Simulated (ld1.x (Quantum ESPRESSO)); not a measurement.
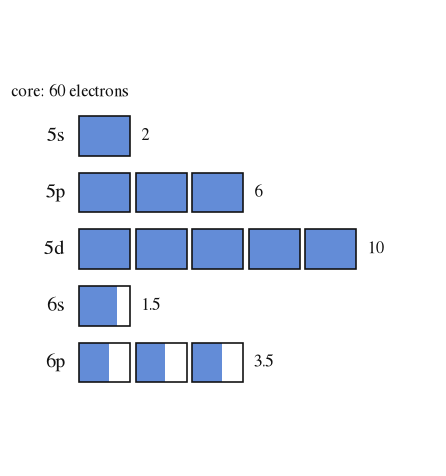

Fig. 1: The valence shells of the reference configuration: a box for each of the 2l + 1 orbitals, shaded by the share of the shell that is filled, with the electron count at the right.

# Pseudopotential generation for Bi

Bismuth (Bi, Z = 83), core [Kr] 4d10 4f14, reference valence 5s2 5p6 5d10 6s1.5 6p3.5, valence charge 23. Level asked for: RRKJ potential, PW91, scalar-relativistic, made with ld1.x (Quantum ESPRESSO) 7.5.

## Input
```
 &input
   title='Bi', zed=83., rel=1, dft='PW91', iswitch=3,
   config='[Xe] 4f14 5d10 6s1.5 6p3.5',
   nld=3, rlderiv=1.70, eminld=-14.0, emaxld=5.0, deld=0.04
 /
 &inputp
   pseudotype=2, tm=.false., lloc=0,
   nlcc=.true., new_core_ps=.true.,
   file_pseudopw='Bi.UPF', file_wfcaegen='ae.wfc', file_wfcncgen='nc.wfc', file_beta='beta', file_chi='chi'
 /
3
5P  2  1   6.00   0.00  1.05  1.05  0.0
5D  3  2  10.00   0.00  1.55  1.55  0.0
5S  1  0   2.00   0.00  1.55  1.55  0.0
 &test
   configts(1)='5s2 5p6 5d10 6s1.5 6p3.5'
 /
```

Hardware: 1 CPU thread, shared host.

Run as:
```bash
ld1.x < Bi.in > Bi.out
```

## Output
```
     Program LD1 v.7.5
     --------------------------- All-electron run ----------------------------

     Bi
     scalar relativistic calculation

     atomic number is 83.00
     dft =PW91   lsd =0 sic =0 latt =0  beta=0.20 tr2=1.0E-14
     Exchange-correlation= PW91
                           (   1   4   2   2   0   0   0)
     mesh =1283 r(mesh) = 100.09897 a.u. xmin = -7.00 dx = 0.01250
     1 Ry =  13.60569312 eV, c = 137.03599908

     n l     nl                  e(Ry)          e(Ha)          e(eV)
     1 0     1S 1( 2.00)     -6666.0882     -3333.0441    -90696.7505
     2 0     2S 1( 2.00)     -1197.7589      -598.8794    -16296.3395
     2 1     2P 1( 6.00)     -1024.3618      -512.1809    -13937.1527
     3 0     3S 1( 2.00)      -289.1740      -144.5870     -3934.4124
     3 1     3P 1( 6.00)      -239.6515      -119.8258     -3260.6248
     4 0     4S 1( 2.00)       -66.4220       -33.2110      -903.7179
     4 1     4P 1( 6.00)       -50.2005       -25.1002      -683.0124
     3 2     3D 1(10.00)      -189.9787       -94.9894     -2584.7922
     5 0     5S 1( 2.00)       -11.6690        -5.8345      -158.7647
     5 1     5P 1( 6.00)        -7.1137        -3.5569       -96.7873
     4 2     4D 1(10.00)       -31.6803       -15.8402      -431.0328
     4 3     4F 1(14.00)       -11.2881        -5.6441      -153.5825
     5 2     5D 1(10.00)        -2.0532        -1.0266       -27.9347
     6 0     6S 1( 1.50)        -1.1080        -0.5540       -15.0749
     6 1     6P 1( 3.50)        -0.3649        -0.1825        -4.9649

     final scf error:  5.9E-15 reached in  26 iterations

     Etot =  -43065.055974 Ry,  -21532.527987 Ha, -585929.935906 eV

     Ekin =   48868.141229 Ry,   24434.070614 Ha,  664884.933048 eV
     Encl = -107661.117870 Ry,  -53830.558935 Ha,-1464804.131012 eV
     Eh   =   16520.809050 Ry,    8260.404525 Ha,  224777.058071 eV
     Exc  =    -792.888382 Ry,    -396.444191 Ha,  -10787.796013 eV

     normalization and overlap integrals

     s(1S/1S) =  1.000000  <r> =   0.0158  <r2> =    0.0003  r(max) =   0.0096
     s(2S/2S) =  1.000000  <r> =   0.0665  <r2> =    0.0052  r(max) =   0.0561
     s(2P/2P) =  1.000000  <r> =   0.0605  <r2> =    0.0045  r(max) =   0.0471
     s(3S/3S) =  1.000000  <r> =   0.1716  <r2> =    0.0337  r(max) =   0.1582
     s(3P/3P) =  1.000000  <r> =   0.1737  <r2> =    0.0350  r(max) =   0.1582
     s(4S/4S) =  1.000000  <r> =   0.3770  <r2> =    0.1603  r(max) =   0.3565
     s(4P/4P) =  1.000000  <r> =   0.4026  <r2> =    0.1841  r(max) =   0.3748
     s(3D/3D) =  1.000000  <r> =   0.1575  <r2> =    0.0290  r(max) =   0.1295
     s(5S/5S) =  1.000000  <r> =   0.8306  <r2> =    0.7725  r(max) =   0.7739
     s(5P/5P) =  1.000000  <r> =   0.9477  <r2> =    1.0120  r(max) =   0.8553
     s(4D/4D) =  1.000000  <r> =   0.4225  <r2> =    0.2059  r(max) =   0.3795
     s(4F/4F) =  1.000000  <r> =   0.4410  <r2> =    0.2321  r(max) =   0.3434
     s(5D/5D) =  1.000000  <r> =   1.2321  <r2> =    1.7575  r(max) =   1.0316
     s(6S/6S) =  1.000000  <r> =   2.1574  <r2> =    5.2679  r(max) =   1.8564
     s(6P/6P) =  1.000000  <r> =   3.0043  <r2> =   10.4573  r(max) =   2.4441

     ------------------------ End of All-electron run ------------------------

     --------------------- Generating NC pseudopotential ---------------------

      Generating local pot.: lloc=0, matching radius rcloc =   1.5500

      Computing core charge for nlcc:

       r > 0.67 : true rho core
      Core charge pseudized with two Bessel functions
      Integrated core pseudo-charge :  38.52

      Wfc   5P  rcut= 1.058  Estimated cut-off energy=      159.66 Ry
     l=   1 Node at 0.22733272
      This function has    1 nodes for 0 < r <    1.058

 %%%%%%%%%%%%%%%%%%%%%%%%%%%%%%%%%%%%%%%%%%%%%%%%%%%%%%%%%%%%%%%%%%%%%%%%%%%%%%
     Error in routine compute_phi (1):
     phi has nodes before r_c
 %%%%%%%%%%%%%%%%%%%%%%%%%%%%%%%%%%%%%%%%%%%%%%%%%%%%%%%%%%%%%%%%%%%%%%%%%%%%%%

     stopping ...
```

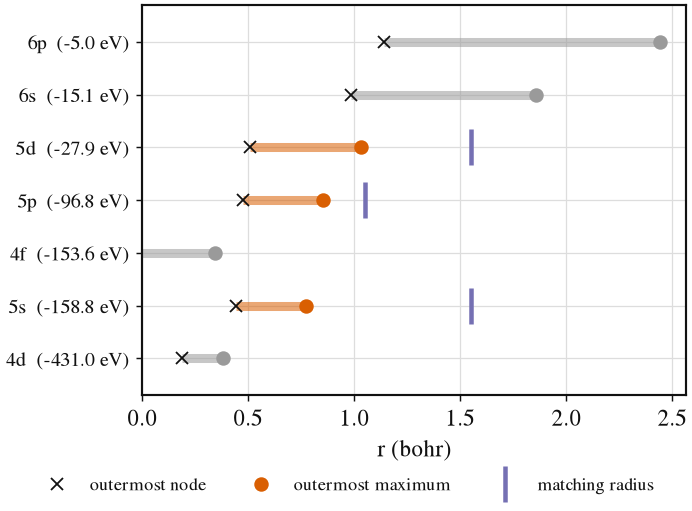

Fig. 2: Outer shells of the all-electron reference atom: each bar runs from the outermost node (or the nucleus) to the outermost maximum of u(r); the tick is the radius chosen for the pseudo-wave. Shells without a tick have no pseudo-wave of their own. Levels, nodes and maxima are from ld1.x, scalar-relativistic.

- Radii against the shells: 5s: 1.55 bohr, outside the maximum; 5p: 1.05 bohr, outside the maximum; 5d: 1.55 bohr, outside the maximum.

## Outcome

```
quantity                value
 outcome  ended with an error
```

## What went wrong

The generator stopped with the message “compute_phi: phi has nodes before r_c”. In words: the RRKJ expansion in Bessel functions gave a pseudo-wave with a node inside its radius.

The run behind this lasted 0.14 s of wall time on one thread (processor not recorded).
